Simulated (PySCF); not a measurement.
**C4H11NOSi2: density, localisation and related maps**

```xyz
19

O     0.6883   -2.8295   -0.2532
C    -0.3018   -2.1647   -0.0810
Si   -0.3217   -0.2517   -0.2806
C     1.3843    0.3042   -0.8890
Si    2.8176   -0.1860    0.2698
C    -1.9060    0.5281   -1.0305
C    -2.1491    1.1991    0.3247
N    -1.0933    0.5149    1.0564
H    -1.2448   -2.6729    0.2160
H     1.3920    1.3847   -1.0336
H     1.5791   -0.1391   -1.8647
H     2.4583    0.1319    1.6560
H     3.1398   -1.5991    0.1380
H     3.9876    0.6227   -0.0987
H    -1.7648    1.2343   -1.8407
H    -2.7004   -0.1565   -1.3084
H    -2.0007    2.2827    0.2900
H    -3.1349    0.9979    0.7525
H    -0.8392    0.8081    1.9848
```

Geometry: GFN2-xTB.

Computed with PBE0/pcSseg-1, SCF density, gas phase, non-relativistic in PySCF.

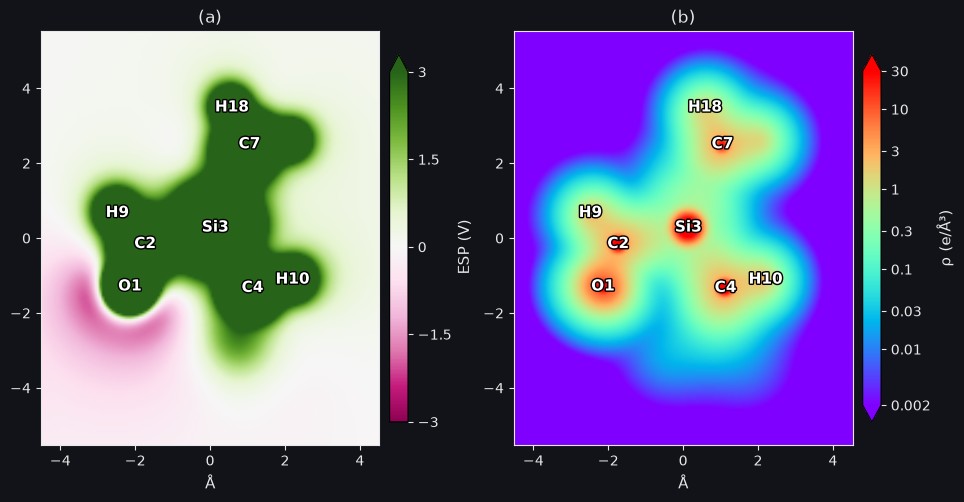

Figure 1. (a) molecular electrostatic potential; (b) electron density on the plane of atoms C2, Si3 and C4.

Describe what can be read from this map.

- Atoms in the plane: O, C, Si and H.
- C–O (1.20 Å): ρ at the midpoint is about 3.3 e/Å³.
- C–Si (1.89 Å): ρ is about 0.91 e/Å³ halfway.
- C–H (1.11 Å): the density is about 2 e/Å³ at the midpoint.
- In this plane, outside the dense part of the molecule, the potential is most negative (−2.0 V) near O1.

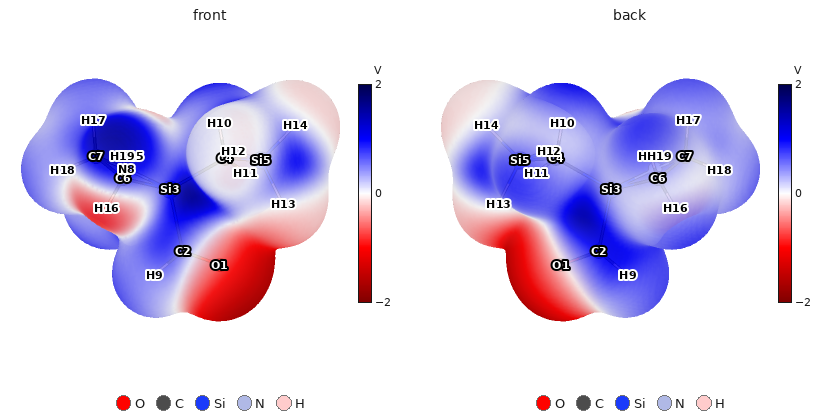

Figure 2. The molecular electrostatic potential painted on the density surface at 0.002 e/bohr³, seen from the front and from behind; the colour scale runs from red (negative) to blue (positive).

Where is the surface potential most negative and most positive?

The most negative region (about −1.6 V) lies over O1, the most positive (about +1.5 V) over Si3 and H19. O1 is a likely acceptor of a hydrogen bond.

What dipole moment does the calculation give?

Its dipole moment is 2.77 D.

The PBE0/pcSseg-1 NMR shielding run behind this (19 atoms in its input) took 98 s of wall time on one thread of Arm Neoverse N1, with a peak memory of 0.93 GiB. The host was shared with other jobs, which can slow a run.
